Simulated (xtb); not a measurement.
**Geometry relaxation, with input and output: C4H9FGe (part 1 of 5)**

The run: geometry relaxation of C4H9FGe, SMILES C=[C]([GeH3])C(C)F. Method and program: GFN1-xTB (xtb 6.7.1).

The geometry comes from this level: GFN2-xTB.

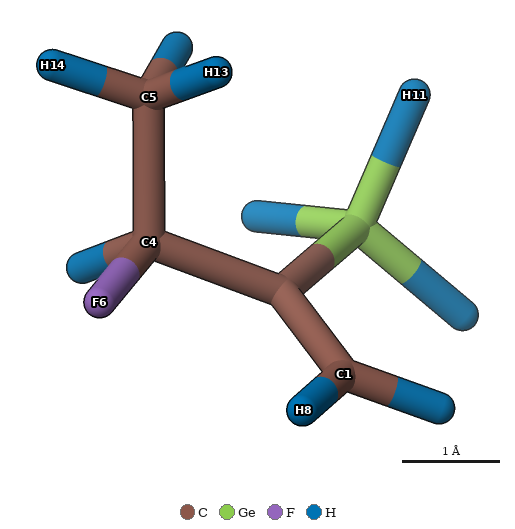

*The starting structure (stick view, seen at a tilt; atoms are numbered from 1 in the order of the input). Sticks mark near contacts.*

Bond lengths as drawn: C–C 1.32 to 1.52 Å, C–F 1.38 Å, C–Ge 1.95 Å, C–H 1.08 to 1.10 Å and Ge–H 1.49 to 1.50 Å.

Results in brief:

| quantity | value |
| --- | --- |
| outcome | converged |
| electrons treated | 36 |
| total energy | −20.090529 hartree |
| dispersion energy | −0.005721 hartree |
| basis functions | 48 |
| HOMO | −12.45 eV |
| LUMO | −7.42 eV |
| zero-point energy | 0.111001 hartree |
| dipole moment | 0.94 D |
| wavenumbers, lowest and highest | 39 and 3109 cm⁻¹ |
| hardware | 1 thread of Arm Neoverse N1, 90 GiB of memory available, shared host |
| wall time | 1.9 s |
| peak memory | 0.073 GiB |

Input file (input.xyz):
```
15

C      1.38370000    -0.49821000    -1.32574000
C      0.65467000    -0.10425000    -0.29254000
Ge     0.75556000    -0.99937000     1.44151000
C     -0.29921000     1.05015000    -0.37219000
C     -1.74006000     0.61049000    -0.14985000
F     -0.21404000     1.68288000    -1.60050000
H      2.06492000    -1.33028000    -1.23987000
H      1.33345000    -0.01006000    -2.28657000
H      0.67912000    -0.00342000     2.55649000
H      2.03459000    -1.75960000     1.54870000
H     -0.37186000    -1.96352000     1.64037000
H     -0.01626000     1.81282000     0.36925000
H     -2.00557000    -0.15876000    -0.87193000
H     -2.40973000     1.45829000    -0.27475000
H     -1.84929000     0.21286000     0.85761000
```

File xtb.inp:
```
$chrg 0
$spin 0
$end
```

Launch command:
```bash
xtb input.xyz --input xtb.inp --gfn 1 --ohess vtight > xtb.out 2> xtb.err
```

What the program printed:
```
* xtb version 6.7.1
   ID    Z sym.   atoms
    1    6 C      1, 2, 4, 5
    2   32 Ge     3
    3    9 F      6
    4    1 H      7-15

           -------------------------------------------------
          |                Calculation Setup                |
           -------------------------------------------------

          program call               : xtb input.xyz --input xtb.inp --gfn 1 --ohess vtight
          coordinate file            : input.xyz
          omp threads                :                     1

           -------------------------------------------------
          |                 G F N 1 - x T B                 |
           -------------------------------------------------

      * Hamiltonian:
        H0-scaling (s, p, d)           1.850000    2.250000    2.000000
        zeta-weighting                 0.000000
      * Dispersion:
        s8                             2.400000
        a1                             0.630000
        a2                             5.000000
        s9                             0.000000
      * Repulsion:
        kExp                           1.500000
        rExp                           1.000000
      * Coulomb:
        alpha                          2.000000
        third order                    atomic
        anisotropic                    false
      * Halogen bond correction:
        rad-scale                      1.300000
        damping                        0.440000

          ...................................................
          :                      SETUP                      :
          :.................................................:
          :  # basis functions                  48          :
          :  # atomic orbitals                  47          :
          :  # shells                           31          :
          :  # electrons                        36          :
          :  # halogen bonds                     0          :
          :  max. iterations                   250          :
          :  Hamiltonian                  GFN1-xTB          :
          :  restarted?                      false          :
          :  GBSA solvation                  false          :
          :  PC potential                    false          :
          :  electronic temp.          300.0000000     K    :
          :  accuracy                    1.0000000          :
          :  -> integral cutoff          0.2500000E+02      :
          :  -> integral neglect         0.1000000E-07      :
          :  -> SCF convergence          0.1000000E-05 Eh   :
          :  -> wf. convergence          0.2000000E-04 e    :
          :  Broyden damping             0.4000000          :
          :  net charge                          0          :
          :  unpaired electrons                  0          :
          ...................................................

 iter      E             dE          RMSdq      gap      omega  full diag
   1    -20.1769399 -0.201769E+02  0.732E+00    5.11       0.0  T
   2    -20.2674476 -0.905077E-01  0.432E+00    4.74       1.0  T
   3    -20.1992887  0.681590E-01  0.219E+00    4.72       1.0  T
   4    -20.3004674 -0.101179E+00  0.311E-01    4.99       1.0  T
   5    -20.3007763 -0.308836E-03  0.796E-02    5.03       1.0  T
   6    -20.3007862 -0.993567E-05  0.301E-02    5.03       1.0  T
   7    -20.3007885 -0.230190E-05  0.506E-03    5.04       5.1  T
   8    -20.3007886 -0.524319E-07  0.151E-03    5.04      17.1  T
   9    -20.3007886 -0.100103E-07  0.106E-03    5.04      24.5  T
  10    -20.3007886 -0.203910E-07  0.108E-04    5.04     238.9  T
  11    -20.3007886 -0.709548E-10  0.492E-05    5.04     524.8  T

   *** convergence criteria satisfied after 11 iterations ***

         #    Occupation            Energy/Eh            Energy/eV
      -------------------------------------------------------------
         1        2.0000           -0.8426904             -22.9308
       ...           ...                  ...                  ...
        12        2.0000           -0.5282410             -14.3742
        13        2.0000           -0.5016115             -13.6495
        14        2.0000           -0.4927677             -13.4089
        15        2.0000           -0.4865505             -13.2397
        16        2.0000           -0.4844720             -13.1832
        17        2.0000           -0.4589225             -12.4879
        18        2.0000           -0.4569736             -12.4349 (HOMO)
        19                         -0.2719210              -7.3993 (LUMO)
        20                         -0.2378816              -6.4731
        21                         -0.2331130              -6.3433
        22                         -0.2062919              -5.6135
        23                         -0.1861717              -5.0660
       ...                                ...                  ...
        47                          0.6106450              16.6165
      -------------------------------------------------------------
                  HL-Gap            0.1850526 Eh            5.0355 eV
             Fermi-level           -0.3644473 Eh           -9.9171 eV

 SCC (total)                   0 d,  0 h,  0 min,  0.019 sec
 SCC setup                      ...        0 min,  0.000 sec (  0.653%)
 Dispersion                     ...        0 min,  0.000 sec (  0.291%)
 classical contributions        ...        0 min,  0.000 sec (  0.085%)
 integral evaluation            ...        0 min,  0.004 sec ( 20.813%)
 iterations                     ...        0 min,  0.006 sec ( 31.259%)
 molecular gradient             ...        0 min,  0.009 sec ( 45.716%)
 printout                       ...        0 min,  0.000 sec (  1.101%)

         :::::::::::::::::::::::::::::::::::::::::::::::::::::
         ::                     SUMMARY                     ::
         :::::::::::::::::::::::::::::::::::::::::::::::::::::
         :: total energy             -20.089849771500 Eh    ::
         :: gradient norm              0.019151191693 Eh/a0 ::
         :: HOMO-LUMO gap              5.035537484577 eV    ::
         ::.................................................::
         :: SCC energy               -20.300788601367 Eh    ::
         :: -> electrostatic           0.039662164655 Eh    ::
         :: repulsion energy           0.216678998670 Eh    ::
         :: dispersion energy         -0.005740168802 Eh    ::
         :: halogen bond corr.         0.000000000000 Eh    ::
         :: add. restraining           0.000000000000 Eh    ::
         :: total charge               0.000000000000 e     ::
         :::::::::::::::::::::::::::::::::::::::::::::::::::::

      -----------------------------------------------------------
     |                   =====================                   |
     |                        A N C O P T                        |
     |                   =====================                   |
     |               Approximate Normal Coordinate               |
     |                Rational Function Optimizer                |
      -----------------------------------------------------------

          ...................................................
          :                      SETUP                      :
          :.................................................:
          :   optimization level         verytight          :
          :   max. optcycles                   300          :
          :   ANC micro-cycles                  20          :
          :   degrees of freedom                39          :
          :.................................................:
          :   RF solver                   davidson          :
          :   write xtbopt.log                true          :
          :   linear?                        false          :
          :   energy convergence         0.1000000E-06 Eh   :
          :   grad. convergence          0.2000000E-03 Eh/α :
          :   maximum RF displ.          1.0000000          :
          :   Hlow (freq-cutoff)         0.1000000E-01      :
          :   Hmax (freq-cutoff)         5.0000000          :
          :   S6 in model hess.         20.0000000          :
          ...................................................

generating ANC from exact Hessian ...
Using Lindh-Hessian (1995)
 Shifting diagonal of input Hessian by    9.1672053385658571E-003
 Lowest  eigenvalues of input Hessian
    0.000000    0.000000    0.000000    0.000000    0.000000    0.000000
    0.010000    0.011154    0.012997    0.014694    0.017472    0.018565
    0.019451    0.020792    0.023216    0.028879    0.033042    0.035648
 Highest eigenvalues
    1.136851    1.172504    1.219737    1.332946    1.496271    1.855206

........................................................................
.............................. CYCLE    1 ..............................
........................................................................

 iter      E             dE          RMSdq      gap      omega  full diag
   1    -20.3007886 -0.203008E+02  0.313E-05    5.04       0.0  T
   2    -20.3007886 -0.138840E-10  0.187E-05    5.04    1383.9  T
   3    -20.3007886 -0.157883E-10  0.664E-06    5.04    3891.5  T
     SCC iter.                  ...        0 min,  0.002 sec
     gradient                   ...        0 min,  0.009 sec
 * total energy  :   -20.0898498 Eh     change       -0.4359535E-10 Eh
   gradient norm :     0.0191508 Eh/α   predicted     0.0000000E+00 (-100.00%)
   displ. norm   :     0.0938812 α      lambda       -0.7528411E-03
   maximum displ.:     0.0331088 α      in ANC's #6, #3, #13, ...

........................................................................
.............................. CYCLE    2 ..............................
........................................................................

 iter      E             dE          RMSdq      gap      omega  full diag
   1    -20.2974471 -0.202974E+02  0.246E-02    4.98       0.0  T
   2    -20.2974487 -0.160374E-05  0.114E-02    4.98       2.3  T
   3    -20.2974486  0.323678E-07  0.538E-03    4.98       4.8  T
   4    -20.2974487 -0.737223E-07  0.157E-03    4.98      16.5  T
   5    -20.2974488 -0.882663E-07  0.670E-04    4.98      38.5  T
   6    -20.2974488 -0.588276E-08  0.156E-04    4.98     165.6  T
   7    -20.2974488 -0.162050E-09  0.496E-05    4.98     521.0  T
     SCC iter.                  ...        0 min,  0.003 sec
     gradient                   ...        0 min,  0.009 sec
 * total energy  :   -20.0903135 Eh     change       -0.4637653E-03 Eh
   gradient norm :     0.0063393 Eh/α   predicted    -0.3797366E-03 ( -18.12%)
   displ. norm   :     0.0826101 α      lambda       -0.1459286E-03
   maximum displ.:     0.0475897 α      in ANC's #3, #1, #6, ...

........................................................................
.............................. CYCLE    3 ..............................
........................................................................

 iter      E             dE          RMSdq      gap      omega  full diag
   1    -20.2965354 -0.202965E+02  0.114E-02    4.98       0.0  T
   2    -20.2965364 -0.923416E-06  0.526E-03    4.98       4.9  T
   3    -20.2965364 -0.435810E-07  0.206E-03    4.98      12.6  T
   4    -20.2965364  0.205531E-08  0.487E-04    4.98      53.1  T
   5    -20.2965364 -0.236107E-08  0.323E-04    4.98      79.9  T
   6    -20.2965364 -0.265024E-08  0.733E-05    4.98     352.4  T
   7    -20.2965364 -0.346851E-10  0.292E-05    4.98     884.0  T
     SCC iter.                  ...        0 min,  0.003 sec
     gradient                   ...        0 min,  0.009 sec
 * total energy  :   -20.0903998 Eh     change       -0.8629682E-04 Eh
   gradient norm :     0.0027936 Eh/α   predicted    -0.7346160E-04 ( -14.87%)
   displ. norm   :     0.0733525 α      lambda       -0.5449761E-04
   maximum displ.:     0.0483990 α      in ANC's #1, #3, #13, ...

........................................................................
.............................. CYCLE    4 ..............................
........................................................................

 iter      E             dE          RMSdq      gap      omega  full diag
   1    -20.2964779 -0.202965E+02  0.470E-03    4.98       0.0  T
   2    -20.2964781 -0.225123E-06  0.199E-03    4.98      13.0  T
   3    -20.2964781 -0.153851E-07  0.954E-04    4.98      27.1  T
   4    -20.2964781 -0.551687E-09  0.366E-04    4.98      70.6  T
   5    -20.2964781 -0.205869E-09  0.913E-05    4.98     282.9  T
   6    -20.2964781 -0.134499E-09  0.444E-05    4.98     581.9  T
     SCC iter.                  ...        0 min,  0.003 sec
     gradient                   ...        0 min,  0.009 sec
 * total energy  :   -20.0904307 Eh     change       -0.3088740E-04 Eh
   gradient norm :     0.0024308 Eh/α   predicted    -0.2739497E-04 ( -11.31%)
   displ. norm   :     0.0642511 α      lambda       -0.3054243E-04
   maximum displ.:     0.0471667 α      in ANC's #1, #3, #4, ...

........................................................................
.............................. CYCLE    5 ..............................
........................................................................

 iter      E             dE          RMSdq      gap      omega  full diag
   1    -20.2967760 -0.202968E+02  0.277E-03    4.99       0.0  T
   2    -20.2967761 -0.596279E-07  0.120E-03    4.99      21.5  T
   3    -20.2967761 -0.408170E-08  0.539E-04    4.99      47.9  T
   4    -20.2967761 -0.124100E-08  0.224E-04    4.99     115.3  T
   5    -20.2967761 -0.642792E-09  0.128E-04    4.99     201.5  T
   6    -20.2967761 -0.294463E-09  0.222E-05    4.99    1162.1  T
     SCC iter.                  ...        0 min,  0.003 sec
     gradient                   ...        0 min,  0.009 sec
 * total energy  :   -20.0904533 Eh     change       -0.2255355E-04 Eh
   gradient norm :     0.0018652 Eh/α   predicted    -0.1533340E-04 ( -32.01%)
   displ. norm   :     0.0872634 α      lambda       -0.2110784E-04
   maximum displ.:     0.0705072 α      in ANC's #1, #3, #4, ...
```
